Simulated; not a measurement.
## What other settings do to the phonons of HfO2 (model cell, started as CdI2 type)

Aim: a phonon run on HfO2 (model cell, started as CdI2 type) at the usual settings, then tests of other inputs against it.

Calculated with an electronic-structure code; DFT PBEsol, scalar-relativistic, plane waves, PAW.

The structure was built from a prototype and need not be the compound's stable phase.

## (1) Starting point

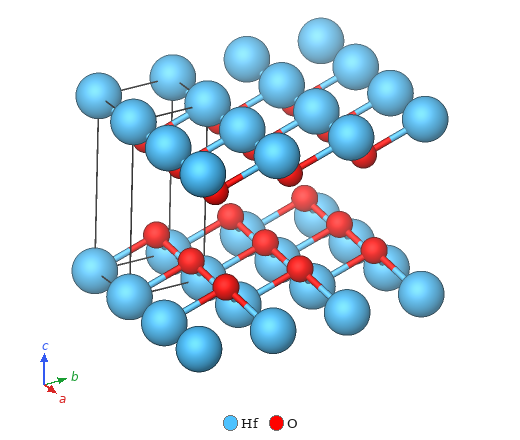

Start, viewed slightly off an axis; hafnium blue, oxygen red. 3×3×1 cells are drawn. Bonds to atoms that aren't drawn are left out. Some periodic images of atoms are drawn too.

## (2) Zone-centre response

The cell comes from relaxations at this level that are not shown. The zone centre comes first: it holds the modes that light can see, as far as symmetry allows. The response to a homogeneous field gives the Born charges and the dielectric tensor, and its change with displacement the Raman tensors.

input.yaml

```yaml
crystal:
  lattice:
    - [3.2190735056, 0.0, 0.0]
    - [-1.6095367528, 2.7877994325, 0.0]
    - [0.0, 0.0, 5.2193780117]
  atoms:
    - { symbol: Hf, position: [0.0, 0.0, 0.0] }
    - { symbol: O, position: [0.3333333333, 0.6666666667, 0.184901773] }
    - { symbol: O, position: [0.6666666667, 0.3333333333, 0.815098227] }
kpoints:
  mp_grid: { grid: [9, 9, 4] }
hamiltonian:
  xc: pbesol
scf:
  occupations: { method: fixed }
output:
  eigenvalues: true
phonons:
  method: dfpt
  dielectric: true
  rigid_motions: translations
  raman: true
```

On the command line:

```console
$ dft run input.yaml --threads 4 --pin off --max-ram 7168MiB --backend cpu --events-out ev --progress --plain --runs-dir out
```

Numbers of over 12 decimals in the logs are rounded to 6 here.

The program printed:

```text
Engine: dft, aarch64-unknown-linux-gnu
Pseudopotentials: kind: paw
Pseudopotential: Hf, paw, valence charge 26, recommended cutoff 420 eV (normal), Hf.paw
Pseudopotential: O, paw, valence charge 6, recommended cutoff 420 eV (normal), O.paw
Functional definition: PBEsol
  exchange = pbesol_x
  correlation = pbesol_c
Crystal: 3 atoms, lattice volume = 46.839 Å³
Basis set: ecut = 420 eV, 941 PW (Γ), exchange–correlation on 48×48×72 points (8 copies of the dense FFT grid, shifted against one another)
Bands: 23, of which v1, the nominal top of the filled ones, is band 19 counted from 1 (18 counted from 0)
Symmetry: 12 space group operations
k-points: 95 of 324 (irreducible under 2 space group operations, time reversal used)
Non-local potential: Hf, projectors of the file, l = 0: 3, l = 1: 2, l = 2: 2, l = 3: 3
Non-local potential: O, projectors of the file, l = 0: 2, l = 1: 2, l = 2: 1
PAW form: soft (Blöchl's): semilocal exchange-correlation on the pseudo side does not see the compensation charge
PAW frozen core: Hf, regenerated for the run's functional, and the local potential with it (the file was generated under x = pbe(κ = 0.804, μ = 0.219515), c = pbe(β = 0.066725))
PAW frozen core: O, regenerated for the run's functional, and the local potential with it (the file was generated under x = pbe(κ = 0.804, μ = 0.219515), c = pbe(β = 0.066725))
PAW one-centre angular grid: Hf, 590 points (default); XC on 64 Gauss nodes
PAW one-centre angular grid: O, 110 points (default); XC on 64 Gauss nodes
Initial density: superposition of atomic densities (neutral atoms: chi_scale 0, normalization atom), corrected by the library's trained network
Initial wavefunctions: pseudopotential atomic-orbital guess
Functional: x = pbesol(κ = 0.804, μ = 0.123457), c = pbesol(β = 0.046)
SCF iter   1: F=—  HF=-16724.486785 eV  |F-HF|=—  |Δ(HF+E_count)|=         —  Δρ=1.55e-2  dr2=9.85e-2  ethr=1.77e-3  ⟨swp⟩=4.3  Hψ=7481  notcnv=0  defer=178
preconditioner: auto → Resta (q_TF=auto, 2.635 Å⁻¹)  ε∞=4.4  [insulator: Δε(μ)=4.618 eV  Ē_g=17.668 eV  n_scr=22 (ndim 8)  ℏωp=32.6 eV  f_vac=0.290  ε∞_Penn≈4.4]
SCF iter   2: F=—  HF=-16724.463315 eV  |F-HF|=—  |Δ(HF+E_count)|=   2.35e-2  Δρ=3.46e-3  dr2=3.24e-3  ethr=2.59e-4  ⟨swp⟩=2.0  Hψ=4389  notcnv=0  defer=187
SCF iter   3: F=—  HF=-16724.462750 eV  |F-HF|=—  |Δ(HF+E_count)|=   5.65e-4  Δρ=1.11e-3  dr2=5.51e-4  ethr=8.53e-6  ⟨swp⟩=2.0  Hψ=3764  notcnv=0  defer=187
SCF iter   4: F=—  HF=-16724.462854 eV  |F-HF|=—  |Δ(HF+E_count)|=   1.04e-4  Δρ=4.72e-4  dr2=9.86e-5  ethr=1.45e-6  ⟨swp⟩=2.0  Hψ=3560  notcnv=0  defer=187
SCF iter   5: F=—  HF=-16724.462839 eV  |F-HF|=—  |Δ(HF+E_count)|=   1.48e-5  Δρ=1.11e-4  dr2=5.47e-6  ethr=2.59e-7  ⟨swp⟩=2.0  Hψ=3901  notcnv=0  defer=141
SCF iter   6: F=—  HF=-16724.462844 eV  |F-HF|=—  |Δ(HF+E_count)|=   5.25e-6  Δρ=2.37e-5  dr2=3.24e-7  ethr=1.44e-8  ⟨swp⟩=2.0  Hψ=4002  notcnv=0  defer=38
SCF iter   7: F=—  HF=-16724.462842 eV  |F-HF|=—  |Δ(HF+E_count)|=   2.66e-6  Δρ=7.22e-6  dr2=3.61e-8  ethr=8.54e-10  ⟨swp⟩=2.0  Hψ=3444  notcnv=0  defer=17
SCF iter   8: F=—  HF=-16724.462842 eV  |F-HF|=—  |Δ(HF+E_count)|=   4.99e-8  Δρ=2.29e-6  dr2=4.96e-9  ethr=9.51e-11  ⟨swp⟩=2.0  Hψ=3656  notcnv=0  defer=17
SCF iter   9: F=—  HF=-16724.462842 eV  |F-HF|=—  |Δ(HF+E_count)|=   1.12e-8  Δρ=5.93e-7  dr2=1.72e-10  ethr=1.31e-11  ⟨swp⟩=2.0  Hψ=3675  notcnv=0  defer=17
SCF iter  10: F=-16724.462842 eV  HF=-16724.462842 eV  |F-HF|=2.91e-11  |Δ(HF+E_count)|=  4.44e-10  Δρ=1.93e-7  dr2=2.21e-11  ethr=1.00e-12  ⟨swp⟩=9.0  Hψ=12849  notcnv=0
SCF 1 converged in 10 iterations: F = -16724.462842 eV  dr2 = 2.21e-11
  greatest PAW one-centre occupation: 0.999 electrons in one spin orbital (limit 2), on the Hf atom at site 0 (counted from 0), in its partial waves of l = 3
NSCF: frozen V_eff on 4 k-points
DFPT response loops at Γ: preconditioner auto → none (the input reference at scf.mixing.eps_inf says where Resta's filter doesn't serve); β = 0.50; Broyden in place of MSR1
── the response to a field inside a basis, on 10×10×6 k-points: an SCF that follows is theirs, and a resumed run solves both again ──
Bands: 20, of which v1, the nominal top of the filled ones, is band 19 counted from 1 (18 counted from 0)
k-points: 165 of 600 (irreducible under 4 space group operations)
Initial density: handed on by an earlier stage of this run
Initial wavefunctions: pseudopotential atomic-orbital guess (no wavefunctions were taken with the density)
Eigensolver: Dense (165 Hₖ)
SCF iter   1: F=—  HF=-16724.467295 eV  |F-HF|=—  |Δ(HF+E_count)|=         —  Δρ=5.88e-4  dr2=2.46e-5  ethr=1.00e-1
preconditioner: auto → Resta (q_TF=auto, 2.635 Å⁻¹)  ε∞=5.1  [insulator: Δε(μ)=4.749 eV  Ē_g=16.146 eV  n_scr=22 (ndim 8)  ℏωp=32.6 eV  f_vac=0.290  ε∞_Penn≈5.1]
SCF iter   2: F=—  HF=-16724.467294 eV  |F-HF|=—  |Δ(HF+E_count)|=   9.05e-7  Δρ=2.99e-4  dr2=1.39e-5  ethr=6.48e-8
SCF iter   3: F=—  HF=-16724.467295 eV  |F-HF|=—  |Δ(HF+E_count)|=   9.83e-7  Δρ=1.48e-4  dr2=1.58e-6  ethr=3.66e-8
SCF iter   4: F=—  HF=-16724.467295 eV  |F-HF|=—  |Δ(HF+E_count)|=   6.23e-7  Δρ=7.43e-6  dr2=2.23e-8  ethr=4.15e-9
SCF iter   5: F=—  HF=-16724.467295 eV  |F-HF|=—  |Δ(HF+E_count)|=   8.64e-9  Δρ=4.82e-6  dr2=8.12e-9  ethr=5.87e-11
SCF iter   6: F=—  HF=-16724.467295 eV  |F-HF|=—  |Δ(HF+E_count)|=   4.39e-9  Δρ=1.08e-6  dr2=7.74e-10  ethr=2.14e-11
SCF iter   7: F=—  HF=-16724.467295 eV  |F-HF|=—  |Δ(HF+E_count)|=  1.46e-11  Δρ=3.21e-7  dr2=1.37e-10  ethr=2.04e-12
SCF iter   8: F=-16724.467295 eV  HF=-16724.467295 eV  |F-HF|=1.82e-11  |Δ(HF+E_count)|=  5.82e-11  Δρ=1.10e-7  dr2=1.82e-11  ethr=1.00e-12
SCF 1 converged in 8 iterations: F = -16724.467295 eV  dr2 = 1.82e-11
DFPT response loops at Γ: mixed as the last ones told, above
DFPT response loops at Γ: mixed as the last ones told, above
DFPT response loops at Γ: mixed as the last ones told, above
SCF converged after 10 iterations
Free energy (F): -16724.462842 eV
Harris-Foulkes:  -16724.462842 eV  (|F-HF|=2.91e-11)
Internal energy: -16724.462842 eV  (E = F + TS)
E sigma→0 (E₀):  -16724.462842 eV
Fermi energy:    7.933723 eV
--- Per-component energies (eV) ---
  E_band       = -214.531742
  E_kinetic    = 770.544776
  E_local      = -8788.882840  (includes V_loc(G=0)·N_el)
  E_nonlocal   = -1140.485766
  E_hartree    = 4023.494068
  E_xc         = -442.824017
  E_vxc        = -452.146466  (∫ρ·V_xc dr)
  E_paw        = -7111.815752  (= ΣΔE_a)
  E_vpaw       = 1349.445785  (= ΣTr[D̂ρ^β])
  E_aug_tail   = 0.004915  (compensation charges beyond the density's cutoff)
  E_ewald      = -4035.819893
  E_core_change = 1.321667  (= ΣΔE_core)
  E_smearing   = -0.000000  (= −TS)
  E_closure    = 0.000000  (closes the sum)
  Σ components = -16724.462842   (vs F -16724.462842, Δ=0.00e0)
--- Band table (eV; the first three rows and the last of 95) ---
  k-point 0: bands = [... 15 lower, 4.3700, 7.6144, 7.7312, 7.7312, 13.0966, 13.0966, 13.2059, 15.7550]
  k-point 1: bands = [... 15 lower, 4.5515, 7.3014, 7.7230, 7.7230, 13.0844, 13.0844, 13.5833, 15.8298]
  k-point 2: bands = [... 15 lower, 4.7723, 6.9599, 7.7146, 7.7146, 13.0723, 13.0723, 14.0235, 15.9968]
  k-point 94: bands = [... 15 lower, 5.4421, 6.4490, 6.7286, 7.7866, 13.5522, 13.7965, 14.7790, 16.7440]
--- Phonons (Γ-DFPT): 4 representative perturbations + reference, on 95 of 324 k-points (Σ response iterations 16) ---
  k mesh reduced under 2 symmetry operations, with k and −k counted as one. Each operation leaves every solved perturbation unchanged. A smaller set is not considered because the run solves the response to a homogeneous field
  ASR residual: 8.139e-5 → 0.000e0 eV/Å²; symmetrization residual: 1.796e-5 eV/Å²
  ASR residual per site (eV/Å²): 4.36e-5 8.14e-5 8.14e-5
  Γ frequencies (cm⁻¹): 0.00 0.00 0.00 276.20 276.20 458.74 521.49 521.49 548.80
  ε∞ (high-frequency dielectric tensor):
        4.409219     0.000000     0.000000
        0.000000     4.409219    -0.000000
        0.000000    -0.000000     2.298077
  ε⁰ (static dielectric tensor: ions relaxed, cell fixed):
       23.482043     0.000000     0.000000
        0.000000    23.482043    -0.000000
        0.000000    -0.000000     3.086175
  ε⁰ − ε∞ (ionic part):
       19.072824     0.000000     0.000000
        0.000000    19.072824    -0.000000
        0.000000    -0.000000     0.788098
  softest optical mode at Γ: 276.20 cm⁻¹; the repairs (sum rule, projections) moved no ω² at Γ by more than (2.03 cm⁻¹)²
  Born effective charges Z* (e; rows j = field, columns β = displacement):
    site 0:
         6.13019    0.00000    0.00000
         0.00000    6.13019    0.00000
         0.00000    0.00000    2.06969
    site 1:
        -3.06509    0.00000    0.00000
         0.00000   -3.06509   -0.00000
         0.00000   -0.00000   -1.03484
    site 2:
        -3.06509    0.00000   -0.00000
         0.00000   -3.06509   -0.00000
         0.00000   -0.00000   -1.03484
  Z* charge neutrality: 8.997e-5 e pre-enforcement
  k-mesh period / interband length: 29.0 Å / 1.38 Å = 20.99 at k = (0.0000, 0.0000, 0.0000), direct gap 5.365 eV — 14 or more, which is no proof of convergence
  Raman tensors (in the event stream and the table raman_tensors.tsv): an entry may err by 9.2e-3 Å², one of the second-order susceptibility by 7.5e-21 pm/V (basis, points and sum rule); their sum over the sites missed zero by 4.441e-16 Å² ahead of its enforcement
  optical modes at Γ without the LO–TO term, one row a degenerate level:
      ω (cm⁻¹)  modes    IR ((D/Å)²/amu)  static Raman (Å⁴/amu)  depolarisation
        276.20      2            63.9045                 0.0000               —
        458.74      1             3.6422                 0.0000               —
        521.49      2             0.0000                47.0457           0.750
        548.80      1             0.0000                28.5721           0.001
  optical modes at Γ + LO–TO along q̂ = [1.0000, 0.0000, 0.0000]:
      ω (cm⁻¹)  modes    IR ((D/Å)²/amu)  static Raman (Å⁴/amu)  depolarisation
        276.20      1            31.9523                 0.0000               —
        458.74      1             3.6422                 0.0000               —
        521.49      2             0.0000                47.0457           0.750
        548.80      1             0.0000                28.5721           0.001
        637.39      1            31.9523                 0.0000               —
  optical modes at Γ + LO–TO along q̂ = [0.0000, 1.0000, 0.0000]:
      ω (cm⁻¹)  modes    IR ((D/Å)²/amu)  static Raman (Å⁴/amu)  depolarisation
        276.20      1            31.9523                 0.0000               —
        458.74      1             3.6422                 0.0000               —
        521.49      2             0.0000                47.0457           0.750
        548.80      1             0.0000                28.5721           0.001
        637.39      1            31.9523                 0.0000               —
  optical modes at Γ + LO–TO along q̂ = [0.0000, 0.0000, 1.0000]:
      ω (cm⁻¹)  modes    IR ((D/Å)²/amu)  static Raman (Å⁴/amu)  depolarisation
        276.20      2            63.9045                 0.0000               —
        521.49      2             0.0000                47.0457           0.750
        531.61      1             3.6422                 0.0000               —
        548.80      1             0.0000                28.5721           0.001
```

The job ended after 5.2 min (4 threads of Arm Neoverse V1, shared host; peak memory 2 GiB; 20 min of CPU time).

In the SCF lines HF is the Harris–Foulkes energy and dr2 the Hartree energy of the density residual, in eV; the loop may stop once dr2 is under the threshold and the program's other checks hold. Hψ counts applications of the Hamiltonian.

A gap read on the k-mesh alone can miss the band edges.

Numbers from this step:

| Item | Value |
| --- | --- |
| gap on the k-mesh | 4.791 eV |
| volume per atom | 15.61 Å³ |
| sum-rule residual before enforcement | 8.14e-5 eV/Å² |
| miss of the charge sum rule | 9.00e-5 e |
| point group | -3m |
| highest optical mode at the zone centre (no LO-TO term) | 548.8 cm⁻¹ |
| lowest optical zone-centre mode | 276.2 cm⁻¹ |
| mean high-frequency dielectric constant | 3.706 |
| largest Born charge (third of the trace) | 4.777 e |
| mean static dielectric constant | 16.68 |
| top of the zone-centre spectrum with the field | 637.4 cm⁻¹ |

Without the LO-TO term. Patterns of degenerate modes are one choice out of their space. Modes at Γ, with each element's share of the kinetic energy:

```
mode  frequency (cm⁻¹)  symmetry  Hf %  O %
   1               0.0  acoustic    85   15
   2               0.0  acoustic    85   15
   3               0.0  acoustic    85   15
   4             276.2        Eu    15   85
   5             276.2        Eu    15   85
   6             458.7       A2u    15   85
   7             521.5        Eg     0  100
   8             521.5        Eg     0  100
   9             548.8       A1g     0  100
```

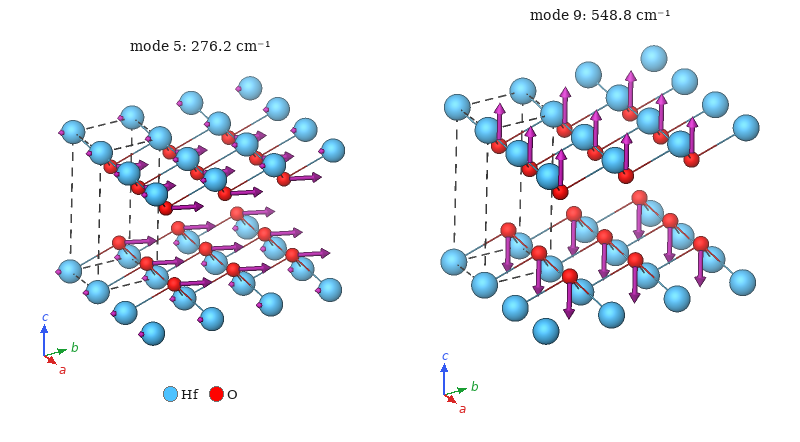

Displacement patterns of modes 5 and 9 at Γ; arrows are exaggerated. Bonds to atoms that aren't drawn are left out. 3×3×1 cells are drawn. Some periodic images of atoms are drawn too.

Before it was imposed, the acoustic sum rule was missed by 8.1e-5 eV/Å² and the charge sum rule by 9.0e-5 e. Small misses are needed for a sound result but don't prove that mesh and cutoff are converged. The lowest optical mode is real, 276 cm⁻¹.

## (3) Phonons on a q mesh

Stability and thermal properties need the whole zone. Linear response on a 3×3×2 q mesh gives force constants as far as a supercell of that size would, and the tensors from the zone-centre run are typed in so that the long-range dipole term is interpolated apart.

input.yaml, the sections that differ from step 2:

```yaml
phonons:
  method: dfpt
  qmesh: [3, 3, 2]
  temperatures: { t_max: 1000, t_step: 50 }
  qpath:
    path:
      - [[0.0, 0.0, 0.0], [0.5, 0.0, 0.0], [0.33333333, 0.33333333, 0.0], [0.0, 0.0, 0.0], [0.0, 0.0, 0.5], [0.5, 0.0, 0.5], [0.33333333, 0.33333333, 0.5], [0.0, 0.0, 0.5]]
      - [[0.5, 0.0, 0.5], [0.5, 0.0, 0.0]]
      - [[0.33333333, 0.33333333, 0.5], [0.33333333, 0.33333333, 0.0]]
    npoints: 10
  non_analytic_term:
    high_frequency_dielectric_tensor: [[4.4092, 0.0, 0.0], [0.0, 4.4092, 0.0], [0.0, 0.0, 2.2981]]
    born_effective_charges:
      - { species: Hf, tensor: [[6.1302, 0.0, 0.0], [0.0, 6.1302, 0.0], [0.0, 0.0, 2.0697]] }
      - { species: O, tensor: [[-3.0651, 0.0, 0.0], [0.0, -3.0651, 0.0], [0.0, 0.0, -1.0348]] }
      - { species: O, tensor: [[-3.0651, 0.0, 0.0], [0.0, -3.0651, 0.0], [0.0, 0.0, -1.0348]] }
    source: "zone-centre run at this cell"
# crystal, kpoints, hamiltonian, scf, output: as in step 2
```

The program printed:

```text
Warning: phonons: the dynamical matrix that this run interpolates holds no multipole term above the dipole-dipole one, and a site of this crystal is no centre of inversion, so its interpolated transverse optical and acoustic branches and sound speeds can stay off near Gamma, and the density of states and the thermodynamics with them. What a run solves at a wave vector of phonons.qpoints, Gamma apart, where the deck admits one, is free of this, and under fd what a larger phonons.supercell samples
[...]
Crystal: 3 atoms, lattice volume = 46.839 Å³
Basis set: ecut = 420 eV, 941 PW (Γ), exchange–correlation on 48×48×72 points (8 copies of the dense FFT grid, shifted against one another)
Bands: 23, of which v1, the nominal top of the filled ones, is band 19 counted from 1 (18 counted from 0)
Symmetry: 12 space group operations
k-points: 43 of 324
[...]
SCF iter   1: F=—  HF=-16724.486768 eV  |F-HF|=—  |Δ(HF+E_count)|=         —  Δρ=1.55e-2  dr2=9.85e-2  ethr=1.77e-3  ⟨swp⟩=4.3  Hψ=3404  notcnv=0  defer=77
[...]
SCF iter  11: F=-16724.462842 eV  HF=-16724.462842 eV  |F-HF|=3.64e-12  |Δ(HF+E_count)|=  4.73e-11  Δρ=3.63e-8  dr2=6.13e-13  ethr=1.00e-12  ⟨swp⟩=8.6  Hψ=5723  notcnv=0
SCF 1 converged in 11 iterations: F = -16724.462842 eV  dr2 = 6.13e-13
[...]
NSCF: frozen V_eff on 43 k-points
[...]
DFPT response loops at q = (0, 0, 0) (fractional): preconditioner auto → none (the input reference at scf.mixing.eps_inf says where Resta's filter doesn't serve); β = 0.50; Broyden in place of MSR1
[...]
SCF converged after 11 iterations
Free energy (F): -16724.462842 eV
[...]
Internal energy: -16724.462842 eV  (E = F + TS)
E sigma→0 (E₀):  -16724.462842 eV
Fermi energy:    7.933724 eV
[...]
--- Band table (eV; the first three rows and the last of 43) ---
  k-point 0: bands = [... 15 lower, 4.3700, 7.6144, 7.7312, 7.7312, 13.0966, 13.0966, 13.2059, 15.7550]
  k-point 1: bands = [... 15 lower, 4.5515, 7.3014, 7.7230, 7.7230, 13.0844, 13.0844, 13.5833, 15.8298]
  k-point 2: bands = [... 15 lower, 4.7723, 6.9599, 7.7146, 7.7146, 13.0723, 13.0723, 14.0235, 15.9969]
  k-point 42: bands = [... 15 lower, 4.9939, 6.8266, 6.8266, 7.2080, 13.2152, 14.4374, 14.4374, 18.3182]
--- Phonons (Γ-DFPT): 4 representative perturbations + reference (Σ response iterations 15) ---
  ASR residual: 1.144e-5 → 0.000e0 eV/Å²; symmetrization residual: 6.218e-7 eV/Å²
  ASR residual per site (eV/Å²): 1.14e-5 1.13e-5 1.13e-5
  Γ frequencies (cm⁻¹): 0.00 0.00 0.00 276.20 276.20 458.74 521.49 521.49 548.80
--- Phonons (arbitrary-q DFPT): 6 irreducible q on the 3×3×2 mesh ---
  q = [0.0000, 0.0000, 0.0000] (star 1, of the zone-centre solve; hermiticity 5.92e-8, symmetrization 2.08e-12): -0.00 -0.00 -0.00 276.20 276.20 458.74 521.49 521.49 548.80
  q = [0.0000, 0.0000, -0.5000] (star 1, 4 solved perturbations in 276 linear systems a pass and spin channel, the states on 95 of 324 k-point pairs; hermiticity 1.28e-5, symmetrization 2.32e-6): 2.50 2.50 11.54 277.06 277.06 521.25 521.25 531.96 548.42
  q = [0.0000, 0.3333, 0.0000] (star 6, 6 solved perturbations on 180 of 324 k-point pairs; hermiticity 3.22e-8, symmetrization 1.65e-12): 45.05 107.18 205.32 373.85 375.34 477.71 481.35 511.30 641.24
[...]
sum rule: each row above includes the acoustic sum rule's correction from the zone centre's row sums; it moved no ω² by more than (0.44 cm⁻¹)²
  mesh force constants: q→R imaginary residual 0.00e0; ASR residual 1.144e-5 → 0.000e0 eV/Å²; symmetrization residual 1.066e-14 eV/Å²
  interpolated dispersion: 94 rows × 9 modes
  density of states and harmonic sums: on the 24×24×12 q-mesh, interpolated from the force constants of a 3×3×2 supercell (with the dipole–dipole term of supplied tensors)
  largest difference from the sums on the solved wave vectors: F 5.65e-3 eV, S 2.03e-5 and C_V 1.40e-5 eV/K
  zero-point energy: 0.198405 eV/cell   skipped modes (ω ≤ 0): 3   left out of the sums: 4.82e-5 of the cell's modes: C_V's classical limit lies that fraction below 3 k_B per atom; for a crystal, a wire or a layer, F and S can be off by more, and a phonons.interpolated_qmesh denser along its periods is the remedy for the sampling
```

Run time: 1.8 min. Hardware: 4 threads; peak memory 0.8 GiB; 6.9 min of CPU time.

Numbers from this step:

- sum-rule residual before enforcement: 1.14e-5 eV/Å²
- lowest frequency on the path: 0 cm⁻¹
- highest frequency on the path or at a solved wavevector: 647.4 cm⁻¹
- mean frequency: 355.6 cm⁻¹
- Debye temperature (second moment): 747 K
- logarithmic mean frequency: 275.4 cm⁻¹
- lowest mode on the q mesh (acoustic modes at Γ apart): 2.5 cm⁻¹
- zero-point energy per atom: 66.14 meV
- heat capacity at 300 K: 19.02 J/(mol atoms K)
- vibrational entropy at 300 K: 21.37 J/(mol atoms K)
- edges of the widest gap between branches, on path and mesh: 223.7, 276.2 cm⁻¹

Frequencies (cm⁻¹) solved at each irreducible wavevector; negative means imaginary. Frequencies by wavevector, by row:

```
q in reciprocal lattice units  star  mode 1  mode 2  mode 3  mode 4  mode 5  mode 6  mode 7  mode 8  mode 9
                        0 0 0     1       0       0       0   276.2   276.2   458.7   521.5   521.5   548.8
                     0 0 -0.5     1     2.5     2.5    11.5   277.1   277.1   521.2   521.2     532   548.4
                   0 0.3333 0     6      45   107.2   205.3   373.9   375.3   477.7   481.4   511.3   641.2
                0 0.3333 -0.5     6    54.8     107   205.7   374.1   378.4   463.2   477.8   519.5     632
              0.3333 0.3333 0     2    44.6     207     207   346.3   412.4   412.4   503.7   503.7   631.1
           0.3333 0.3333 -0.5     2    58.8   206.7   206.7   352.2   403.1   403.1   509.1   509.1   628.9
```

Symmetry leaves 6 wavevectors to solve. The lowest mode among them, the acoustic zeros apart, lies at q = (0, 0, -0.5) and is real, 2.5 cm⁻¹.

[end of part 1 of 2]

[Logs are printed without paths, hosts, clocks, repeated set-up lines and the standing remarks that a program may print on its own settings, such as how far it seeks lower states.]

[Hosts, paths, dates, database ids (printed as entryN), source tags and the programs' standing remarks are cut or masked in the printed files.]
